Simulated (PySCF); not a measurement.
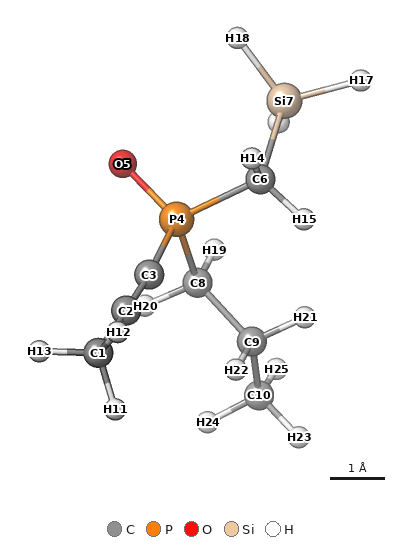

The structure (ball-and-stick view, seen at a tilt; atoms are numbered from 1 in the order of the input).

# C₇H₁₅OPSi: NMR shielding calculation

System: C₇H₁₅OPSi.
Method: GIAO PBE0/pcSseg-1 NMR shielding, non-relativistic, IEF-PCM water (PySCF 2.14.0).

The geometry comes from this level: PBE0-D3(BJ)/def2-SVP. It belongs to a series of runs on one base structure; here: solvent water. Figures and captions count atoms from 1; the log counts them from 0 in places.

**Input file**
```
{"job": {"kind": "nmr", "xc": "PBE0", "basis": "pcSseg-1", "solvent": "water", "pop": false}, "charge": 0, "multiplicity": 1}
C     -2.582861    -2.781676     0.584510
C     -1.852805    -1.600699     0.167118
C     -1.246900    -0.607003    -0.188442
P     -0.424407     0.828838    -0.820128
O     -0.888073     1.269282    -2.174083
C     -0.682324     2.108284     0.438516
Si    -0.261282     3.815385    -0.276482
C      1.335889     0.370911    -0.784127
C      1.917062    -0.091810     0.544135
C      3.353024    -0.577461     0.415202
H     -1.933760    -3.470214     1.146767
H     -3.432909    -2.509720     1.229213
H     -2.979489    -3.321733    -0.289169
H     -1.753495     2.102197     0.697549
H     -0.114502     1.894932     1.357743
H      1.067547     3.778251    -0.957014
H     -0.174867     4.786969     0.858382
H     -1.312191     4.269769    -1.225343
H      1.873743     1.246967    -1.185596
H      1.419311    -0.416072    -1.553480
H      1.875040     0.733800     1.274833
H      1.285803    -0.897131     0.956839
H      3.756496    -0.901738     1.386184
H      3.422198    -1.429980    -0.278812
H      4.009949     0.217067     0.027159
```

The first line tells a small driver script what to run in PySCF; the rest is the geometry in Å.

Machine: 1 CPU thread, shared host.

Command:
```bash
OMP_NUM_THREADS=1 python <driver script> task.json out
```

**Log**
```
coarse grid: 21240 points
cycle   1  E = -980.8449012576  dE =  1.063e+00  |g| = 9.547e-01  |ddm| = 4.827e+00
cycle   2  E = -980.4923488467  dE =  3.526e-01  |g| = 1.634e+00  |ddm| = 3.840e+00
cycle   3  E = -981.0119776194  dE = -5.196e-01  |g| = 2.362e-01  |ddm| = 3.087e+00
cycle   4  E = -981.0237799345  dE = -1.180e-02  |g| = 6.321e-02  |ddm| = 2.889e-01
cycle   5  E = -981.0243773643  dE = -5.974e-04  |g| = 3.964e-02  |ddm| = 6.828e-02
cycle   6  E = -981.0247575356  dE = -3.802e-04  |g| = 7.395e-03  |ddm| = 3.287e-02
cycle   7  E = -981.0247701929  dE = -1.266e-05  |g| = 1.944e-03  |ddm| = 8.321e-03
cycle   8  E = -981.0247711563  dE = -9.633e-07  |g| = 3.284e-04  |ddm| = 2.494e-03
final grid: 194096 points
cycle   9  E = -981.0965483465  dE = -3.342e-05  |g| = 1.135e-02  |ddm| = 4.264e-02
cycle  10  E = -981.0965167877  dE =  3.156e-05  |g| = 1.695e-02  |ddm| = 2.919e-02
cycle  11  E = -981.0965769239  dE = -6.014e-05  |g| = 2.545e-03  |ddm| = 2.041e-02
cycle  12  E = -981.0965781503  dE = -1.226e-06  |g| = 1.830e-04  |ddm| = 2.720e-03
cycle  13  E = -981.0965781545  dE = -4.175e-09  |g| = 1.276e-04  |ddm| = 3.008e-04
cycle  14  E = -981.0965781578  dE = -3.334e-09  |g| = 5.321e-05  |ddm| = 1.395e-04
cycle  15  E = -981.0965781585  dE = -6.512e-10  |g| = 1.331e-05  |ddm| = 4.752e-05
```

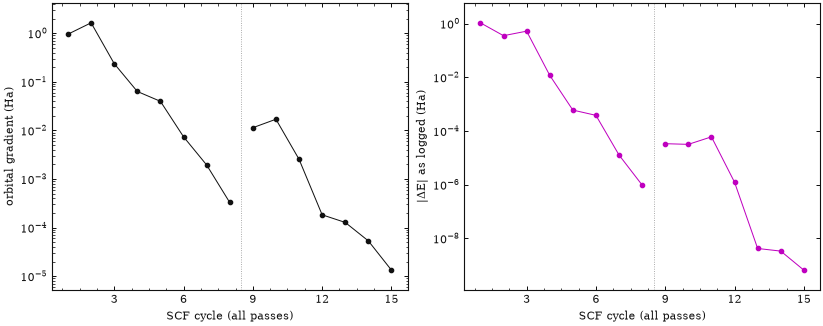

Convergence of the self-consistent field: orbital gradient and size of the energy change against the SCF cycle. The dotted line marks the change from a coarse to the final integration grid. The first 8 cycles use a coarse grid, the final grid takes over at cycle 9, and the field converges after 15 cycles in all.

```
converged SCF energy = -981.0965781585

GIAO shielding tensors (ppm)
atom      isotropic    diamagn.    paramagn.     s11        s22        s33       span
  0 C      179.949     254.818     -74.868    170.567    170.794    198.487     27.920
  1 C       72.231     272.804    -200.574    -16.178     -9.654    242.523    258.701
  2 C      105.017     274.337    -169.320     15.630     20.741    278.682    263.052
  3 P      310.834     966.779    -655.946    226.623    258.901    446.978    220.355
  4 O      233.475     393.185    -159.710    156.986    242.222    301.217    144.231
  5 C      172.336     262.084     -89.748    150.348    171.421    195.238     44.891
  6 Si     425.364     877.932    -452.567    403.330    414.776    457.987     54.657
  7 C      149.075     261.738    -112.662    120.973    148.844    177.410     56.437
  8 C      165.272     250.816     -85.544    156.836    166.442    172.538     15.702
  9 C      168.062     244.632     -76.570    156.152    160.923    187.111     30.959
 10 H       29.068      30.691      -1.623     23.786     27.542     35.876     12.090
 11 H       29.017      27.650       1.368     23.842     27.142     36.068     12.225
 12 H       28.987      27.102       1.885     23.950     26.938     36.073     12.123
 13 H       29.579      31.665      -2.086     24.706     28.970     35.062     10.355
 14 H       29.792      34.897      -5.105     24.962     29.282     35.133     10.171
 15 H       27.338      28.159      -0.821     23.224     27.317     31.474      8.250
 16 H       27.374      26.658       0.717     23.995     24.905     33.223      9.228
 17 H       27.392      27.160       0.232     23.532     25.743     32.900      9.367
 18 H       29.382      34.767      -5.384     25.476     29.386     33.285      7.810
 19 H       29.751      35.384      -5.633     26.129     29.424     33.701      7.572
 20 H       30.116      34.075      -3.959     24.360     31.307     34.679     10.319
 21 H       29.919      35.621      -5.702     24.013     30.840     34.904     10.891
 22 H       29.956      27.517       2.439     25.192     27.051     37.624     12.432
 23 H       30.320      29.047       1.273     25.881     28.544     36.535     10.654
 24 H       30.255      27.841       2.414     25.681     28.593     36.492     10.811
```

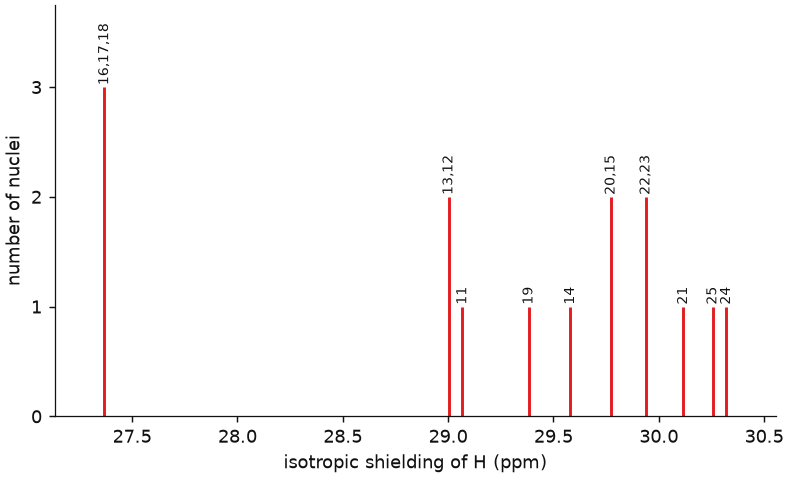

Isotropic shieldings of the hydrogen nuclei in this fixed geometry, labelled by atom number; shielding grows to the right, so chemical shift grows to the left. The least shielded is H16 (27.3 ppm), the most shielded H24 (30.3 ppm).

**Results in brief**

| quantity | value |
| --- | --- |
| outcome | converged |
| total energy | −981.096578 hartree |
| HOMO | −7.77 eV |
| LUMO | −0.12 eV |
| dipole moment | 6.85 D |
| isotropic shielding, C | 72.2 to 179.9 ppm |
| isotropic shielding, P | 310.8 ppm |
| isotropic shielding, O | 233.5 ppm |
| isotropic shielding, Si | 425.4 ppm |
| isotropic shielding, H | 27.3 to 30.3 ppm |
| wall time | 2.3 min |
| peak memory | 1.4 GiB |

Hardware: one thread of Intel Xeon Platinum 8259CL. The machine was shared with other jobs.
